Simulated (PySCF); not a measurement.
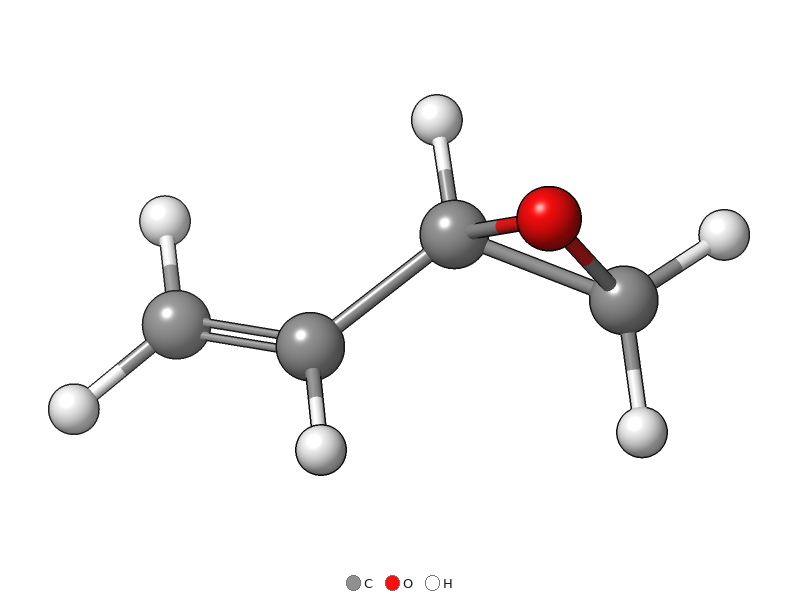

The picture shows a molecular structure as a ball-and-stick model. Multiple sticks mark multiple bonds (one Kekulé form).

Computed geometry: GFN2-xTB optimisation. No frequency run is at hand to confirm it as a minimum.

Count the atoms of each element.

Answer. C4H6O, 11 atoms: 4 carbon, 6 hydrogen and 1 oxygen.

Which point group does it belong to?

Answer. C1.

The parts below concern this one geometry. Atoms keep their numbers from picture to picture.

### Shape

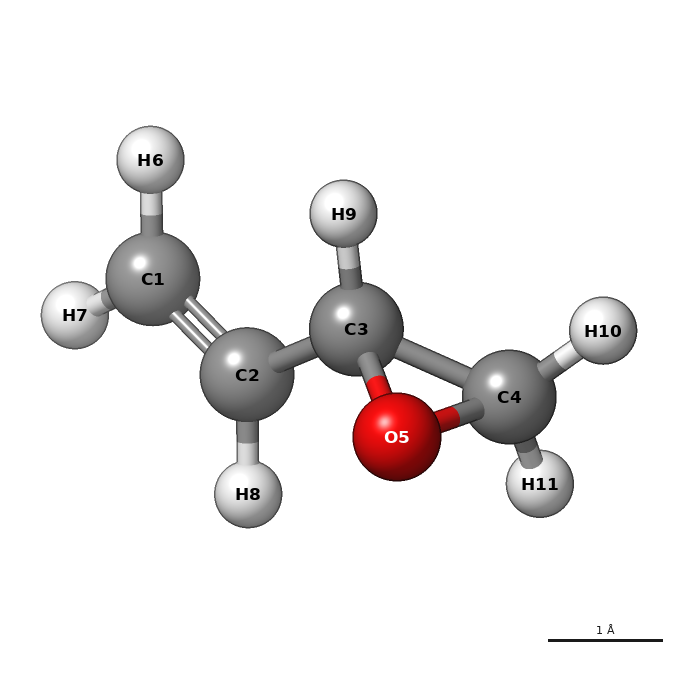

No frequency run is at hand to confirm it as a minimum.

Give these bond angles: C1–C2–H8, C2–C1–H6, C2–C3–C4, C2–C3–O5, C2–C3–H9, C3–C2–H8, C3–C4–O5, C3–C4–H10, C3–C4–H11, C4–C3–O5, C4–C3–H9, O5–C4–H11.

| angle | degrees |
| --- | --- |
| C1–C2–H8 | 121.5 |
| C2–C1–H6 | 121.7 |
| C2–C3–C4 | 120.6 |
| C2–C3–O5 | 118.1 |
| C2–C3–H9 | 115.5 |
| C3–C2–H8 | 115.1 |
| C3–C4–O5 | 58.5 |
| C3–C4–H10 | 119.3 |
| C3–C4–H11 | 119.3 |
| C4–C3–O5 | 57.9 |
| C4–C3–H9 | 117.5 |
| O5–C4–H11 | 115.9 |

### NMR shielding

The questions are on isotropic NMR shieldings of the C atoms. No frequency run is at hand to confirm it as a minimum. Level of theory: GIAO PBE0/pcSseg-1 NMR shielding, non-relativistic, gas phase (PySCF 2.14.0).

Give the isotropic NMR shieldings of the C atoms atom by atom.

| atom | σ (ppm) |
| --- | --- |
| C1 | 62.8 |
| C2 | 38.0 |
| C3 | 134.3 |
| C4 | 140.7 |

### Excitation

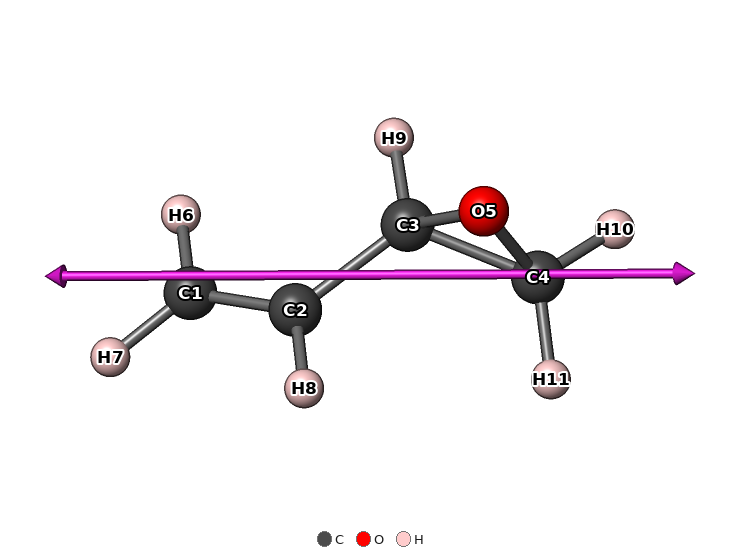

The double arrow shows the direction of the transition dipole to excited singlet state 2 (its length means nothing). No frequency run is at hand to confirm it as a minimum. Method: TDDFT PBE0/def2-SVPD, vertical, gas phase, core orbitals frozen in the response (PySCF 2.14.0).

How is the transition polarised?

Answer. Close to the long direction C1···C4.

Where does the transition lie, and how strong is it?

Answer. 7.01 eV (177 nm), oscillator strength 0.40, mainly HOMO → LUMO (weight 0.68); transition dipole 3.90 D.

### Ring current

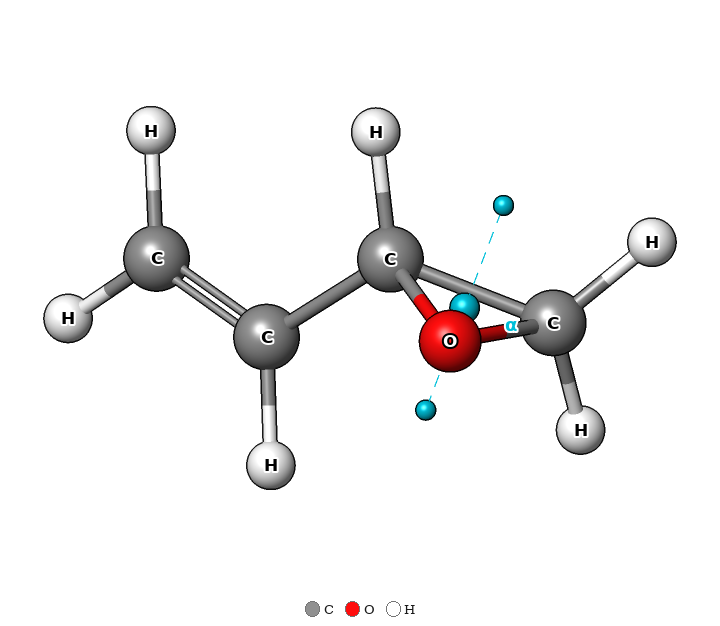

The small points mark where nucleus-independent chemical shifts (NICS) were computed: at the centre of each lettered ring and 1 Å above and below it. No frequency run is at hand to confirm it as a minimum. Method: GIAO PBE0/pcSseg-1 NMR shielding, non-relativistic, gas phase (PySCF 2.14.0).

Give NICS(0), NICS(1) and the out-of-plane component NICS(1)zz for each ring (means of the two sides).

```tsv
ring	members	NICS(0)	NICS(1)	NICS(1)zz
α	C2O	−46.1	−5.7	−22.1
```

Values in ppm.

Wall time of the runs with 11 atoms in the input: PBE0/pcSseg-1 NMR shielding, 25 s; TDDFT PBE0/def2-SVPD, 34 s. They ran on one thread (processor not recorded). The times give a sense of scale, and aren't a controlled comparison.
